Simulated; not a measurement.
**LaYN2 (ordered alloy on rocksalt lattice): Wannier functions and tight-binding models**

Aim: build maximally localised Wannier functions for LaYN2 (ordered alloy on rocksalt lattice) from several sets of trial orbitals, and check spreads and centres, and how well the models interpolate the bands. The runs, in order: PBE, anion s p, 4×4×4; PBE, anion s p, 4×4×2; PBE, anion p, 4×4×4; PBE, metal d and anion p, 4×4×4; PBE, metal d, 4×4×4; HSE06, anion s p, 4×4×4; HSE06, metal d, 4×4×4 (level, trial orbitals, Wannier mesh).

Program: an electronic-structure code. Level of theory: plane waves, PAW. These are calculated values, not measurements.

2 further runs of the same task are left out: 2 that didn't finish.

## Step 1: Starting point

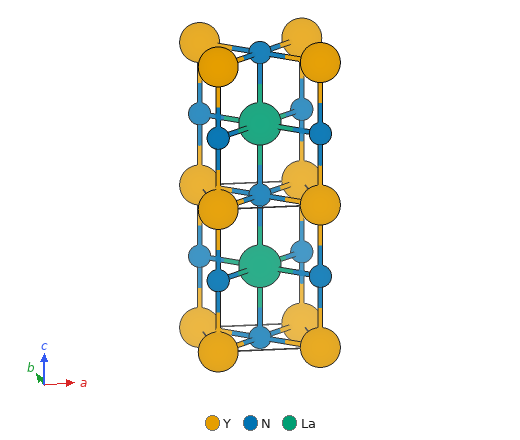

The starting structure, seen slightly off an axis (yttrium amber, nitrogen blue, lanthanum teal). 1×1×2 cells are drawn. Atoms on the faces are drawn again on the opposite ones.

As a file:

```
Y N La
1.0
     3.62033    0.00000    0.00000
     0.00000    3.62033    0.00000
     0.00000    0.00000    5.11602
Y N La
1 2 1
Direct
  0.00000 0.00000 0.00000
  0.00000 0.00000 0.50000
  0.50000 0.50000 0.00000
  0.50000 0.50000 0.50000
```

The cell was relaxed beforehand with r2SCAN; those runs aren't shown. No run includes spin-orbit coupling, which matters for La.

## Step 2: PBE, anion s p, 4×4×4

The input, input.yaml:

```yaml
crystal:
  lattice:
    - [3.6203330042, 0.0, 0.0]
    - [0.0, 3.6203330042, 0.0]
    - [0.0, 0.0, 5.1160201338]
  atoms:
    - { symbol: "Y", position: [0.0, 0.0, 0.0] }
    - { symbol: "N", position: [0.0, 0.0, 0.5] }
    - { symbol: La, position: [0.5, 0.5, 0.5] }
    - { symbol: "N", position: [0.5, 0.5, 0.0] }
kpoints:
  mp_grid: { grid: [6, 6, 4] }
  band_path:
    path:
      - [[0.0, 0.0, 0.0], [0.0, 0.5, 0.0], [0.5, 0.5, 0.0], [0.0, 0.0, 0.0], [0.0, 0.0, 0.5], [0.0, 0.5, 0.5], [0.5, 0.5, 0.5], [0.0, 0.0, 0.5]]
      - [[0.0, 0.5, 0.0], [0.0, 0.5, 0.5]]
      - [[0.5, 0.5, 0.0], [0.5, 0.5, 0.5]]
    npoints: 10
hamiltonian:
  xc: pbe
scf:
  occupations: { method: fermi_dirac, width: 0.02 }
  n_extra_bands: 6
output:
  forces: false
  stress: false
  eigenvalues: true
  wannier:
    kmesh: [4, 4, 4]
    projections: [{ species: "N", l: s, shell: 2 }, { species: "N", l: p, shell: 2 }]
    minimise: true
    write_hr: true
    conv_tol: 1.0e-08
    max_iter: 3000
  write_density: true
  write_potential: true
  elf: true
  volumetric_format: npy
```

Launch:

```sh
dft run input.yaml --threads 4 --pin off --max-ram 3686MiB --backend cpu --events-out ev --progress --plain --runs-dir out
```

The log of the run, cut to the lines that bear on the results:

```text
Warning: RAYON_NUM_THREADS=4 ignored (pool sized by the plan → 4); use --threads N
La: projections on atomic orbitals take those of the free atom [Kr 4d10] 4f0 5s2 5p6 5d1 6s2, of charge +0.00 (hamiltonian.pseudopotentials.projection_atoms); the dataset's partial waves leave at most 1.9e-5 of an orbital's norm unspanned inside its sphere
scf.n_extra_bands = 6 over 16 filled bands (N_el = 32.0): the run solves 22 bands
[...]
Pseudopotentials: kind: paw
Pseudopotential: Y, paw, valence charge 11, recommended cutoff 420 eV (normal), Y.paw
Pseudopotential: N, paw, valence charge 5, recommended cutoff 420 eV (normal), N.paw
Pseudopotential: La, paw, valence charge 11, recommended cutoff 420 eV (normal), La.paw
Functional definition: PBE
[...]
Crystal: 4 atoms, lattice volume = 67.055 Å³
Basis set: ecut = 420 eV, 1297 PW (Γ)
[...]
WARN: eigensolver did not converge in 3 slots of this pass, the one above among them; of largest residual over every band (k=11): 2 band(s) unlocked (lowest unlocked band 20, counted from 0; max residual 4.58e-5 eV among the unlocked bands, 4.58e-5 eV over every band); of lowest unlocked [...]
the Wannier pass solved 22 of the 64 points of its mesh, and has the states at the others by symmetry: states obtained by the crystal's operations at points that were solved too leave a residual of 2.78e-13 eV (read by the count's bands and the next), within 6.67e-6 eV
NSCF: frozen V_eff on 22 k-points
the Wannier pass solved 22 of the 64 points of its mesh, and has the states at the others by symmetry: states obtained by the crystal's operations at points that were solved too leave a residual of 2.85e-13 eV (read by the count's bands and the next), within 6.67e-6 eV
SCF converged after 6 iterations
Free energy (F): -10872.389053 eV
[...]
E sigma→0 (E₀):  -10872.388864 eV
Entropy (-TS):   -0.000378 eV (-0.094 meV/atom)
Fermi energy:    11.828309 eV
[...]
--- Band table (eV; the first three rows and the last of 30) ---
[... band rows left out ...]
[...]
Wannier search: line search 1 of at most 3000: gauge-dependent spread (as the search counts it) 2.7940481 Å², largest recent change 4.5e-2 Å² and fall left 6.8e-5 Å² against conv_tol 1.0e-8 Å², 0 stops escaped
```

It took 3.3 s on 4 threads of Arm Neoverse V1, shared host; peak memory 0.39 GiB.

The eigensolver's warning concerns residuals under 0.0001 eV, too small to move the results.

wannier.win names the bands that the functions span: 9-10, combinations of 11-18 (counted from 1; 16 are filled by count, though the bands overlap). Combinations are drawn from entangled bands, so such a model needn't follow any one band.

The head of wannier.spreads.toml:

```toml
omega_i_ang2 = 13.802527774356008
omega_d_ang2 = 0.01358426698541334
omega_od_ang2 = 1.4450077710263567
omega_total_ang2 = 15.261119812367777
least_projectability = 0.7882267788666645
b_vectors_match_mmn = true
n_iter = 53
converged = true
rejected_fitted_steps = 1
```

The functions (centres in Å, on-site energies from the highest level of the last filled band):

| n | x | y | z | spread (Å²) | on-site (eV) | nearest atoms | distance (Å) |
| --- | --- | --- | --- | --- | --- | --- | --- |
| 1 | 0.000 | 0.000 | 2.558 | 2.081 | -2.178 | N2 | 0.00 |
| 2 | 1.703 | 1.917 | 0.553 | 1.748 | -5.842 | N4 | 0.57 |
| 3 | 0.136 | 0.506 | 2.558 | 1.952 | -4.735 | N2 | 0.52 |
| 4 | -0.507 | -0.133 | 2.558 | 1.952 | -4.735 | N2 | 0.52 |
| 5 | 0.369 | -0.371 | 2.558 | 1.953 | -4.746 | N2 | 0.52 |
| 6 | 1.703 | 1.917 | -0.553 | 1.748 | -5.842 | N4 | 0.57 |
| 7 | 2.047 | 1.820 | 0.000 | 1.913 | -2.929 | N4 | 0.24 |
| 8 | 1.800 | 1.573 | 0.000 | 1.913 | -2.929 | N4 | 0.24 |

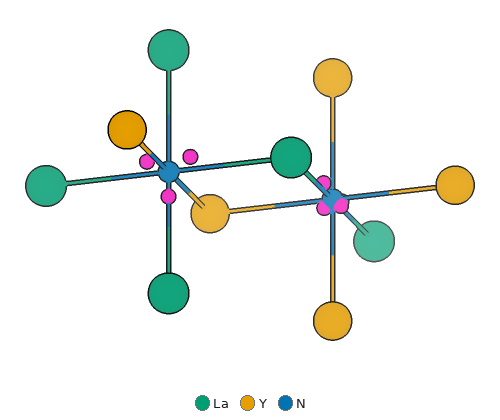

The centres of one cell as small magenta balls, with the atoms within 3.1 Å of them; no cell is drawn.

The largest hoppings ⟨m, 0|H|n, R⟩, one of each Hermitian pair (signs follow the phases of the functions):

| m | n | R | distance (Å) | t (eV) |
| --- | --- | --- | --- | --- |
| 2 | 6 | 0 0 0 | 1.11 | 4.265 |
| 3 | 5 | 0 0 0 | 0.91 | -3.189 |
| 4 | 5 | 0 0 0 | 0.91 | -3.189 |
| 3 | 4 | 0 0 0 | 0.91 | -3.184 |
| 6 | 7 | 0 0 0 | 0.66 | 1.713 |
| 2 | 7 | 0 0 0 | 0.66 | -1.713 |
| 6 | 8 | 0 0 0 | 0.66 | -1.712 |
| 2 | 8 | 0 0 0 | 0.66 | 1.712 |

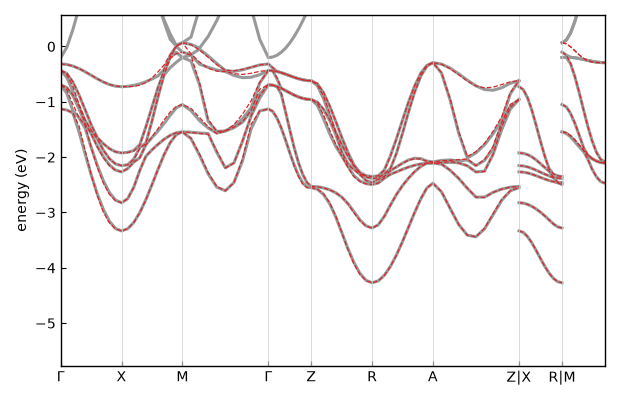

Computed bands near the Fermi level (grey) and the bands interpolated from the model (red, dashed), from the highest level of the last filled band. Only the window of the computed bands is shown.

Along the path each interpolated band stays within 0.10, 0.12, 0.11, 0.12, 0.09, 0.13, 0.19, 0.19 eV of the nearest computed level, from the lowest band up.

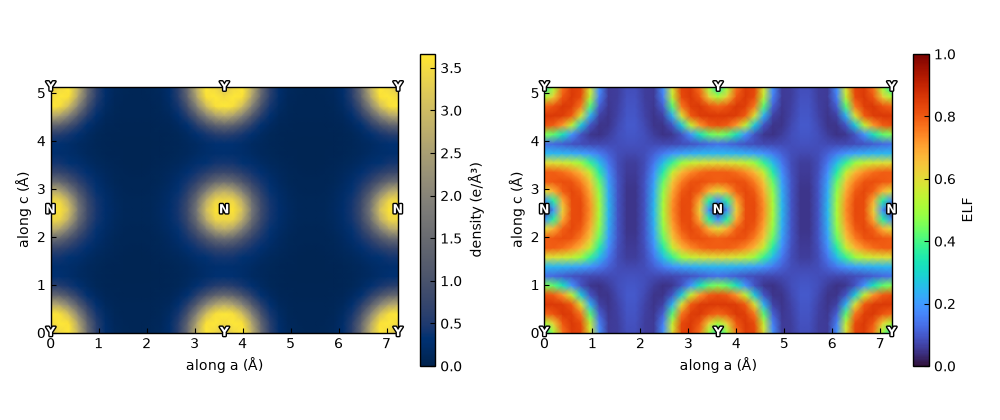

Density (left) and ELF (right) in a lattice plane of the grid's cell (edges 3.62 and 5.12 Å, at 0.000 of the third edge), which holds Y and N. Only atoms in the plane are labelled. Both are smooth fields of the valence electrons: close to the nuclei they are not physical.

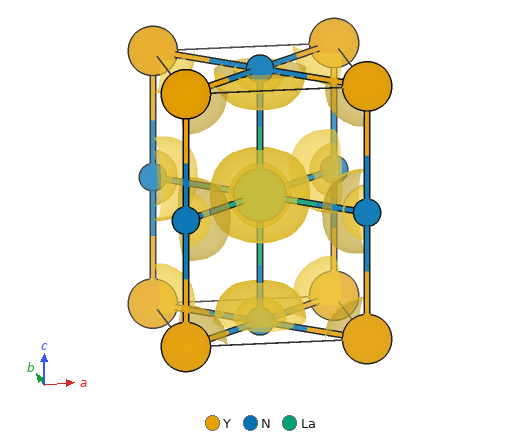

Surface of ELF = 0.77, drawn in one cell.

Outside the cores ELF peaks at 0.83 in the shell around N, 0.7 Å from N.

## Step 3: PBE, anion s p, 4×4×2

input.yaml: that of step 2 with these lines changed.

```diff
@@ -28,3 +28,3 @@
   wannier:
-    kmesh: [4, 4, 4]
+    kmesh: [4, 4, 2]
     projections: [{ species: "N", l: s, shell: 2 }, { species: "N", l: p, shell: 2 }]
@@ -34,5 +34 @@
     max_iter: 3000
-  write_density: true
-  write_potential: true
-  elf: true
-  volumetric_format: npy
```

Launch:

```sh
dft run input.yaml --threads 4 --pin off --max-ram 3686MiB --backend cpu --events-out ev --progress --plain --runs-dir out
```

The log of the run, cut to the lines that bear on the results:

```text
Warning: RAYON_NUM_THREADS=4 ignored (pool sized by the plan → 4); use --threads N
La: projections on atomic orbitals take those of the free atom [Kr 4d10] 4f0 5s2 5p6 5d1 6s2, of charge +0.00 (hamiltonian.pseudopotentials.projection_atoms); the dataset's partial waves leave at most 1.9e-5 of an orbital's norm unspanned inside its sphere
scf.n_extra_bands = 6 over 16 filled bands (N_el = 32.0): the run solves 22 bands
[...]
[... 2 set-up lines as earlier in the session ...]
[...]
WARN: eigensolver did not converge in 2 slots of this pass, the one above among them; of largest residual over every band (k=8): 1 band(s) unlocked (lowest unlocked band 21, counted from 0; max residual 1.20e-5 eV among the unlocked bands, 1.20e-5 eV over every band); of lowest unlocked [...]
SCF converged after 6 iterations
Free energy (F): -10872.389053 eV
[...]
E sigma→0 (E₀):  -10872.388864 eV
Entropy (-TS):   -0.000378 eV (-0.094 meV/atom)
Fermi energy:    11.828309 eV
[...]
--- Band table (eV; the first three rows and the last of 30) ---
[... band rows left out ...]
[...]
Wannier search: line search 1 of at most 3000: gauge-dependent spread (as the search counts it) 2.5433717 Å², largest recent change 3.2e-2 Å² and fall left 6.5e-5 Å² against conv_tol 1.0e-8 Å², 0 stops escaped
```

It took 2.7 s on 4 threads of Arm Neoverse V1, shared host; peak memory 0.38 GiB.

The eigensolver's warning concerns residuals under 0.0001 eV, too small to move the results.

wannier.win names the bands that the functions span: 9-10, combinations of 11-18 (counted from 1; 16 are filled by count, though the bands overlap). Combinations are drawn from entangled bands, so such a model needn't follow any one band.

The head of wannier.spreads.toml:

```toml
omega_i_ang2 = 12.751078294319555
omega_d_ang2 = 0.02046940193707211
omega_od_ang2 = 1.3448707375582083
omega_total_ang2 = 14.116418433814836
least_projectability = 0.7882267788327076
b_vectors_match_mmn = true
n_iter = 98
converged = true
rejected_fitted_steps = 2
```

The functions (centres in Å, on-site energies from the highest level of the last filled band):

| n | x | y | z | spread (Å²) | on-site (eV) | nearest atoms | distance (Å) |
| --- | --- | --- | --- | --- | --- | --- | --- |
| 1 | 0.000 | 0.000 | 2.558 | 1.874 | -2.151 | N2 | 0.00 |
| 2 | 1.665 | 1.955 | 0.443 | 1.591 | -4.900 | N4 | 0.49 |
| 3 | 0.124 | 0.510 | 2.558 | 1.875 | -4.730 | N2 | 0.52 |
| 4 | 0.378 | -0.362 | 2.558 | 1.875 | -4.744 | N2 | 0.52 |
| 5 | -0.504 | -0.146 | 2.558 | 1.875 | -4.731 | N2 | 0.52 |
| 6 | 1.665 | 1.955 | -0.443 | 1.591 | -4.900 | N4 | 0.49 |
| 7 | 2.147 | 1.846 | 0.000 | 1.717 | -3.859 | N4 | 0.34 |
| 8 | 1.774 | 1.473 | 0.000 | 1.717 | -3.859 | N4 | 0.34 |

Along the path each interpolated band stays within 0.10, 0.12, 0.11, 0.14, 0.09, 0.14, 0.21, 0.21 eV of the nearest computed level, from the lowest band up.

## Step 4: PBE, anion p, 4×4×4

input.yaml: that of step 3 with these lines changed.

```diff
@@ -28,4 +28,4 @@
   wannier:
-    kmesh: [4, 4, 2]
-    projections: [{ species: "N", l: s, shell: 2 }, { species: "N", l: p, shell: 2 }]
+    kmesh: [4, 4, 4]
+    projections: [{ species: "N", l: p, shell: 2 }]
     minimise: true
```

Launch:

```sh
dft run input.yaml --threads 4 --pin off --max-ram 3686MiB --backend cpu --events-out ev --progress --plain --runs-dir out
```

The log of the run, cut to the lines that bear on the results:

```text
Warning: RAYON_NUM_THREADS=4 ignored (pool sized by the plan → 4); use --threads N
La: projections on atomic orbitals take those of the free atom [Kr 4d10] 4f0 5s2 5p6 5d1 6s2, of charge +0.00 (hamiltonian.pseudopotentials.projection_atoms); the dataset's partial waves leave at most 1.9e-5 of an orbital's norm unspanned inside its sphere
scf.n_extra_bands = 6 over 16 filled bands (N_el = 32.0): the run solves 22 bands
[...]
[... 2 set-up lines as earlier in the session ...]
[...]
WARN: eigensolver did not converge in 3 slots of this pass, the one above among them; of largest residual over every band (k=11): 2 band(s) unlocked (lowest unlocked band 20, counted from 0; max residual 4.58e-5 eV among the unlocked bands, 4.58e-5 eV over every band); of lowest unlocked [...]
SCF converged after 6 iterations
Free energy (F): -10872.389053 eV
[...]
E sigma→0 (E₀):  -10872.388864 eV
Entropy (-TS):   -0.000378 eV (-0.094 meV/atom)
Fermi energy:    11.828309 eV
[...]
--- Band table (eV; the first three rows and the last of 30) ---
[... band rows left out ...]
[...]
Wannier search: line search 1 of at most 3000: gauge-dependent spread (as the search counts it) 0.1600367 Å², largest recent change 1.7e-3 Å² and fall left 5.2e-7 Å² against conv_tol 1.0e-8 Å², 0 stops escaped
```

Run time: 3.1 s. Hardware: 4 threads of Arm Neoverse V1, shared host; peak memory 0.38 GiB.

The eigensolver's warning concerns residuals under 0.0001 eV, too small to move the results.

wannier.win, as written (k points left out):

```
! dft wannier90 interface
! projections by site (counted from 0) and shell: 1 2P, 3 2P
! states of the run's bands (counted from 1): combinations of 11-18
! their least projectability: 0.7969
num_bands = 6
num_wann  = 6
num_iter  = 2000
conv_tol = 1e-8
conv_window = 5
guiding_centres = true
write_hr = true

begin unit_cell_cart
Ang
  3.6203330042  0.0  0.0
  0.0  3.6203330042  0.0
  0.0  0.0  5.1160201338
end unit_cell_cart

begin atoms_frac
Y  0.0  0.0  0.0
N  0.0  0.0  0.5
La  0.5  0.5  0.5
N  0.5  0.5  0.0
end atoms_frac

mp_grid = 4 4 4
```

wannier.win names the bands that the functions span: combinations of 11-18 (counted from 1; 16 are filled by count, though the bands overlap). Combinations are drawn from entangled bands, so such a model needn't follow any one band.

The head of wannier.spreads.toml:

```toml
omega_i_ang2 = 12.563205346082704
omega_d_ang2 = 0.0000000000000000000000322643309445637
omega_od_ang2 = 0.16003592322502164
omega_total_ang2 = 12.723241269307726
least_projectability = 0.796918246324618
b_vectors_match_mmn = true
n_iter = 7
converged = true
rejected_fitted_steps = 0
```

The functions (centres in Å, on-site energies from the highest level of the last filled band):

| n | x | y | z | spread (Å²) | on-site (eV) | nearest atoms | distance (Å) |
| --- | --- | --- | --- | --- | --- | --- | --- |
| 1 | 0.000 | 0.000 | 2.558 | 2.103 | -2.169 | N2 | 0.00 |
| 2 | 0.000 | 0.000 | 2.558 | 2.217 | -1.518 | N2 | 0.00 |
| 3 | 0.000 | 0.000 | 2.558 | 2.217 | -1.518 | N2 | 0.00 |
| 4 | 1.810 | 1.810 | 0.000 | 2.236 | -1.545 | N4 | 0.00 |
| 5 | 1.810 | 1.810 | 0.000 | 1.975 | -2.181 | N4 | 0.00 |
| 6 | 1.810 | 1.810 | 0.000 | 1.975 | -2.181 | N4 | 0.00 |

The largest hoppings ⟨m, 0|H|n, R⟩, one of each Hermitian pair (signs follow the phases of the functions):

| m | n | R | distance (Å) | t (eV) |
| --- | --- | --- | --- | --- |
| 4 | 4 | 0 0 1 | 5.12 | 0.505 |
| 1 | 1 | 0 0 1 | 5.12 | 0.307 |
| 2 | 2 | 1 -1 0 | 5.12 | 0.287 |
| 3 | 3 | 1 1 0 | 5.12 | 0.287 |
| 3 | 3 | 1 -1 0 | 5.12 | 0.287 |
| 2 | 2 | 1 1 0 | 5.12 | 0.287 |
| 5 | 5 | 1 0 0 | 3.62 | 0.267 |
| 6 | 6 | 0 1 0 | 3.62 | 0.267 |

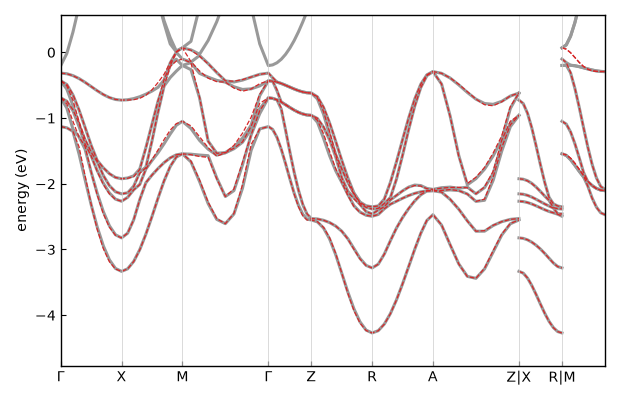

Computed bands near the Fermi level (grey) and the bands interpolated from the model (red, dashed), from the highest level of the last filled band. Only the window of the computed bands is shown.

Along the path each interpolated band stays within 0.11, 0.12, 0.08, 0.12, 0.19, 0.19 eV of the nearest computed level, from the lowest band up.

(Continued in part 2 of 3.)
